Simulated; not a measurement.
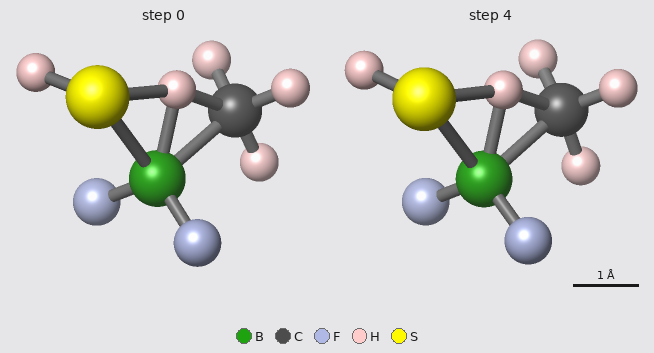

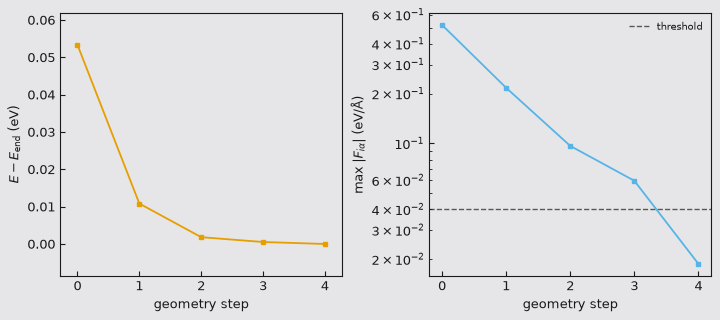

First and last geometry of a constrained relaxation of CH$_{5}$BF$_{2}$S, with the history of the run. The picture is a ball-and-stick view, seen at a tilt.

The reaction that was planned forms B1–S6, C2–H5 and breaks B1–C2, H5–S6 (atoms numbered from 1 in input order).

Method: RKS PBE0-D4/def2-SVP. Set-up: held fixed: the distance between atoms 1 (B) and 6 (S), the distance between atoms 2 (C) and 5 (H), the distance between atoms 1 (B) and 2 (C), the distance between atoms 5 (H) and 6 (S), counting from 1; force threshold 0.04 eV/Å; at most 150 steps.

**Read the history and describe the run.**

It converged. The atom that moves furthest after the best rigid fit is an H atom (0.11 Å). Largest moves by element: H 0.11 Å, F 0.07 Å, S 0.04 Å, C 0.02 Å, B 0.01 Å. Some distances before and after: H–S 1.330 → 1.351 Å, C–H 1.088 → 1.098 Å, B–H 1.425 → 1.431 Å, B–F 1.336 → 1.341 Å. Among the angles between lasting bonds that change: B–C–H 93.7° → 87.3°, F–B–H 122.9° → 119.3°, F–B–F 116.2° → 119.6°. After 4 geometry steps the energy has fallen by 0.053 eV. The largest force component left free by the constraints goes from 0.52 to 0.019 eV/Å.

Timing: the PBE0-D4/def2-SVP run behind this (10 atoms in its input) took 14 s (wall time) on 4 threads of Arm Neoverse N1. Launch command: `dft run in.yaml --threads 4 --pin off --events-out ev --progress --plain --max-ram 9574MiB`. The host was shared, so the time is rough. The program was a development build.
